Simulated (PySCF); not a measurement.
**Excited-state calculation of C6H8ClF**

System: C6H8ClF.
Method: TDDFT B97-2/def2-SVPD, vertical, gas phase, core orbitals frozen in the response (PySCF 2.14.0).

The geometry comes from this level: GFN2-xTB. It belongs to a series of runs on one base structure; here: B97-2/def2-SVPD; 6 states; guess huckel.

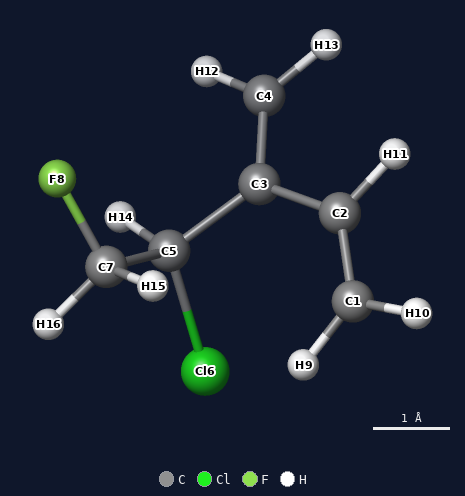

**Figure 1.** The input geometry (ball-and-stick view, seen at a tilt; atoms are numbered from 1 in the order of the input).

## Key numbers

```tsv
quantity	value
outcome	converged
total energy	−793.006609 hartree
HOMO	−6.94 eV
LUMO	−1.33 eV
dipole moment	0.82 D
mean polarisability	88.67 a.u.
lowest excitation	5.55 eV
hardware	1 CPU thread, shared host
wall time	60 s
peak memory	0.94 GiB
```

Settings noted for this run: B97-2/def2-SVPD; 6 states; guess huckel.

## Input file
```
{"job": {"kind": "uv", "xc": "B97-2", "basis": "def2-SVPD", "nstates": 6, "ntriplets": 0, "tda": false, "scf": {"guess": "huckel"}}, "charge": 0, "multiplicity": 1}
C      1.744049    -1.096628    -0.375949
C      1.482313     0.134583     0.047876
C      0.188393     0.803991     0.117891
C      0.126289     2.100030     0.429229
C     -1.091992     0.053474    -0.125247
Cl    -1.136945    -0.650564    -1.774512
C     -1.340039    -1.059399     0.892027
F     -1.652305    -0.489278     2.100673
H      0.992244    -1.771642    -0.745610
H      2.755109    -1.467637    -0.387728
H      2.304599     0.758043     0.376380
H     -0.807070     2.632507     0.489366
H      1.015021     2.669139     0.641117
H     -1.935940     0.748388    -0.079765
H     -0.455592    -1.680694     1.052171
H     -2.195735    -1.675370     0.598155
```

The first line tells a small driver script what to run in PySCF; the rest is the geometry in Å.

Launch command:
```bash
OMP_NUM_THREADS=1 python <driver script> task.json out
```

## Output
```
final grid: 133576 points
cycle   1  E = -784.6172660212  dE =  5.002e+00  |g| = 5.780e+00  |ddm| = 1.861e+01
cycle   2  E = -729.1950922749  dE =  5.542e+01  |g| = 1.047e+01  |ddm| = 1.885e+02
cycle   3  E = -780.7018768962  dE = -5.151e+01  |g| = 4.638e+00  |ddm| = 1.885e+02
cycle   4  E = -762.1581834669  dE =  1.854e+01  |g| = 9.019e+00  |ddm| = 6.063e+01
cycle   5  E = -790.3762613866  dE = -2.822e+01  |g| = 2.595e+00  |ddm| = 5.308e+01
cycle   6  E = -792.7044027000  dE = -2.328e+00  |g| = 9.504e-01  |ddm| = 1.130e+01
cycle   7  E = -792.8954667987  dE = -1.911e-01  |g| = 6.441e-01  |ddm| = 3.364e+00
cycle   8  E = -792.9883109111  dE = -9.284e-02  |g| = 2.489e-01  |ddm| = 1.589e+00
cycle   9  E = -793.0010160049  dE = -1.271e-02  |g| = 1.361e-01  |ddm| = 6.422e-01
cycle  10  E = -793.0061630511  dE = -5.147e-03  |g| = 4.014e-02  |ddm| = 3.114e-01
cycle  11  E = -793.0065107173  dE = -3.477e-04  |g| = 1.807e-02  |ddm| = 1.396e-01
cycle  12  E = -793.0065974401  dE = -8.672e-05  |g| = 6.179e-03  |ddm| = 5.191e-02
cycle  13  E = -793.0066077254  dE = -1.029e-05  |g| = 2.350e-03  |ddm| = 1.677e-02
cycle  14  E = -793.0066091361  dE = -1.411e-06  |g| = 5.852e-04  |ddm| = 4.916e-03
cycle  15  E = -793.0066092092  dE = -7.309e-08  |g| = 1.644e-04  |ddm| = 1.292e-03
cycle  16  E = -793.0066092150  dE = -5.746e-09  |g| = 3.579e-05  |ddm| = 4.632e-04
cycle  17  E = -793.0066092152  dE = -2.592e-10  |g| = 1.665e-05  |ddm| = 1.495e-04
converged SCF energy = -793.0066092152

Static polarisability (au): isotropic 88.670, principal 71.998 83.908 110.104

Singlet excitations
state   eV       nm        f      main configurations
  1   5.5480    223.5   0.31826   H->L 0.84
  2   5.9768    207.4   0.04925   H-1->L 0.90
  3   6.1351    202.1   0.10449   H->L+1 0.88
  4   6.1997    200.0   0.00663   H-2->L 0.94
  5   6.8151    181.9   0.00094   H->L+2 0.89
  6   7.0096    176.9   0.05212   H-3->L 0.58, H-1->L+1 0.17
```

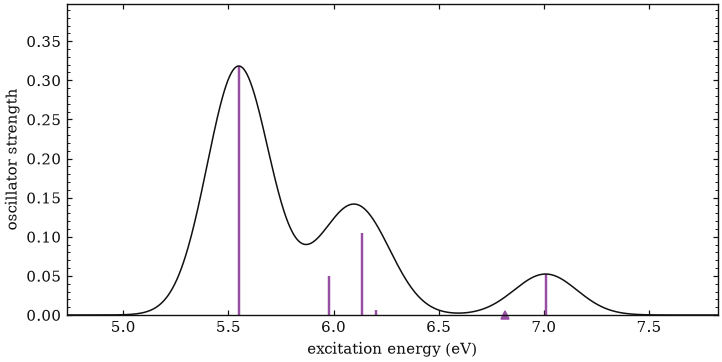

**Figure 2.** Computed excitations as sticks (degenerate states added up, dark ones marked on the axis), with a Gaussian envelope of 0.35 eV full width at half maximum, scaled to the tallest. Of the 6 states the lowest lies at 5.55 eV (f = 0.318); the strongest line is at 5.55 eV, or 223 nm (f = 0.318).

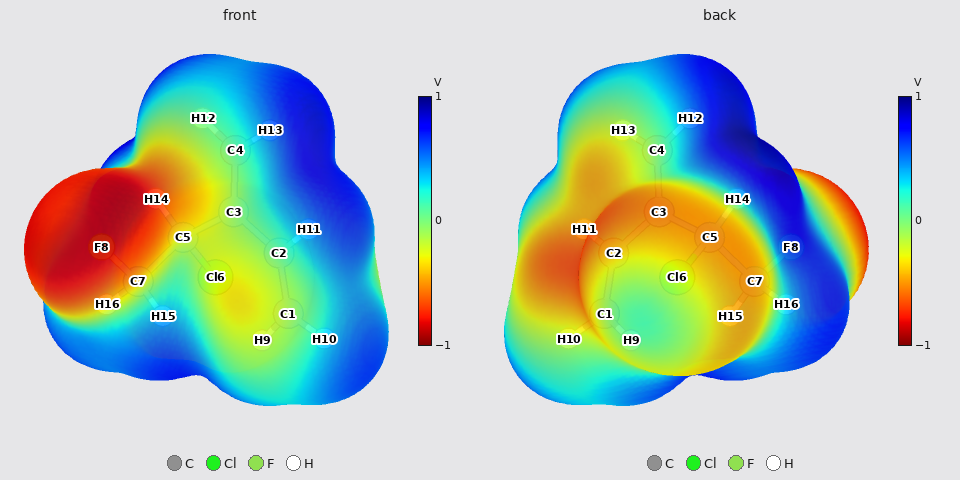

**Figure 3.** The electrostatic potential painted on the density surface at 0.001 e/bohr³, seen at a tilt and from behind; red is negative and blue positive.

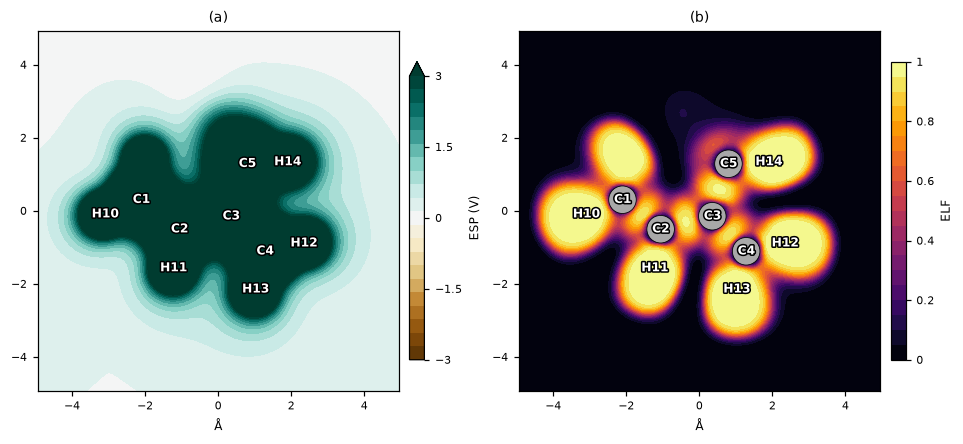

**Figure 4.** (a) electrostatic potential; (b) ELF on the plane of atoms C3, C4 and H13. Grey discs, where drawn, cover atomic cores. The plane passes through C and H nuclei. C–C (1.33 Å): the ELF peaks at about 0.95 between the atoms (a double or triple bond). C–H (1.08 Å): the ELF climbs to about 1 towards the hydrogen, as it does in any bond to H (a covalent bond by its length). C–C (1.46 Å): the ELF peaks at about 0.95 between the atoms, which marks localised, shared-pair bonding. C–C (1.50 Å): the ELF peaks at about 0.95 between the atoms, which marks a covalent bond. The potential has no marked negative region in this plane.

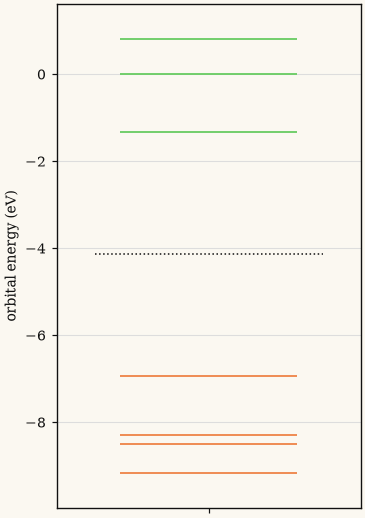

**Figure 5.** Orbital energies near the frontier; the dotted line parts filled from empty levels, and levels within 0.02 eV of each other stand side by side. Highest filled −6.94 eV, lowest empty −1.33 eV, 5.61 eV apart.

Hardware: one thread of Arm Neoverse V1. The machine was shared with other jobs.
